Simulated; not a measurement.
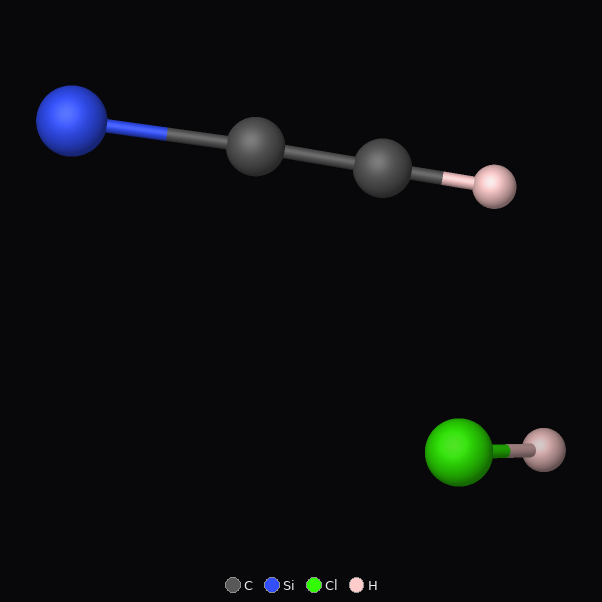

A ball-and-stick model of a molecule. Every bond is drawn as one stick, whatever its order.

The species has charge +1 and is a spin singlet. Computed geometry: PBE0-D4/def2-TZVP optimisation. No frequency run is at hand to confirm it as a minimum.

Describe the molecule.

The species is C₂H₂ClSi⁺. Judged by distances it falls into 2 fragments: C2HSi, HCl. This geometry has C1 symmetry. Coordination: 2 C linear.

Cost: the PBE0-D4/def2-TZVP run behind this (6 atoms in its input) needed 32 s of wall time on 2 threads of Arm Neoverse V2. The host was shared with other jobs. The program was a development build.
